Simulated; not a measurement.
# Layer-resolved density of states of Mg/W(100)

The density of states of Mg/W(100), projected onto the atoms of each layer (LDA, 5 × 5 k-points in the plane). Symbols along the top name the layers, the dashed line is the Fermi level. The brightest or darkest 1 % of values share one colour.

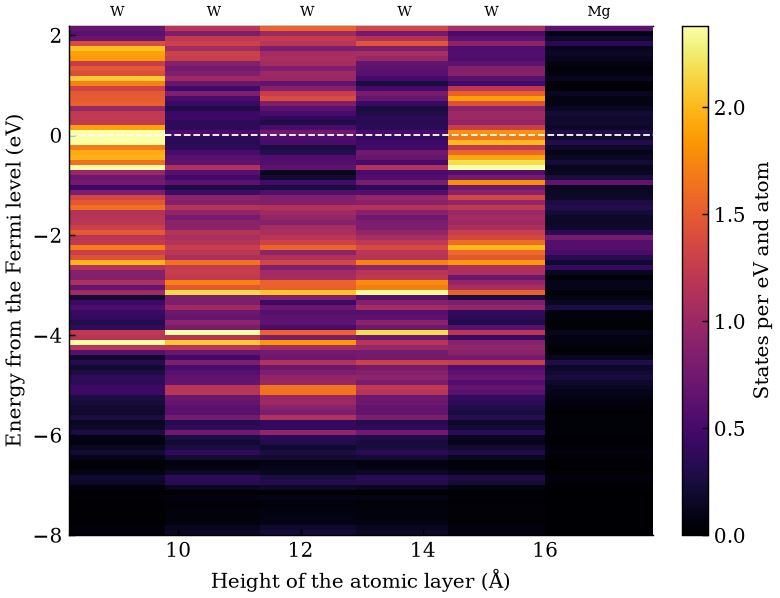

The filled Mg states in this window gather around −2.3 eV: 42 % of them lie within 0.75 eV of it. Within 1 eV of the Fermi level the W layer at 9.0 Å has the most states, 1.62 per eV and atom, and the Mg layer at 16.9 Å the fewest, 0.20. There is one Mg atom to 20.0 Å² of surface. Mg sits on the upper face alone, in hollows; whether it would rather sit elsewhere isn't told here. The lower face is bare. Only some of the empty bands were computed, so the map stops below the last of them and may lack states near its top. Spin–orbit coupling is left out.

Cost of the run (relaxation of atoms and DOS, LDA, MgW10, 22 atoms, k-mesh 5×5×1, cutoff 420 eV): 2.3 min of wall time on 8 threads of Arm Neoverse V2, shared host.
